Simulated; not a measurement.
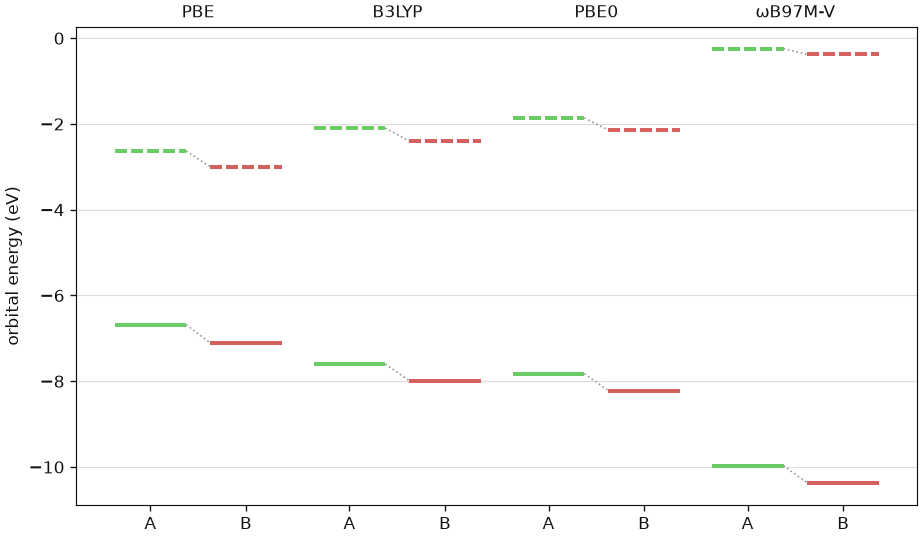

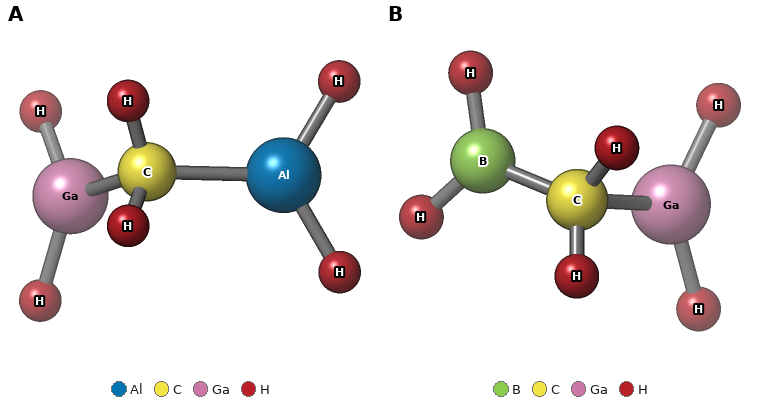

One change: A, CH₆AlGa (SMILES [AlH2][CH2][GaH2]), becomes B, CH₆BGa (SMILES B[CH2][GaH2]). AlH₂ on C is replaced by BH₂. HOMO (solid) and LUMO (dashed) computed in def2-TZVPP at PBE0-D4/def2-TZVP geometries, both minima by their frequencies, gas phase.

> What does the change do to HOMO and LUMO?

PBE: the HOMO falls by 0.42 eV, the LUMO falls by 0.37 eV, and the separation goes from 4.05 to 4.10 eV. B3LYP: the HOMO falls by 0.39 eV, the LUMO falls by 0.30 eV, and the separation goes from 5.50 to 5.59 eV. PBE0: the HOMO falls by 0.39 eV, the LUMO falls by 0.28 eV, and the separation goes from 5.96 to 6.07 eV. ωB97M-V: the HOMO falls by 0.40 eV, the LUMO falls by 0.14 eV, and the separation goes from 9.73 to 9.99 eV.

> Do the functionals agree on the effect?

They agree on the direction for both levels; the HOMO shift lies between −0.42 and −0.39 eV and the LUMO shift between −0.37 and −0.14 eV, while the separations themselves differ by up to 5.9 eV between functionals.
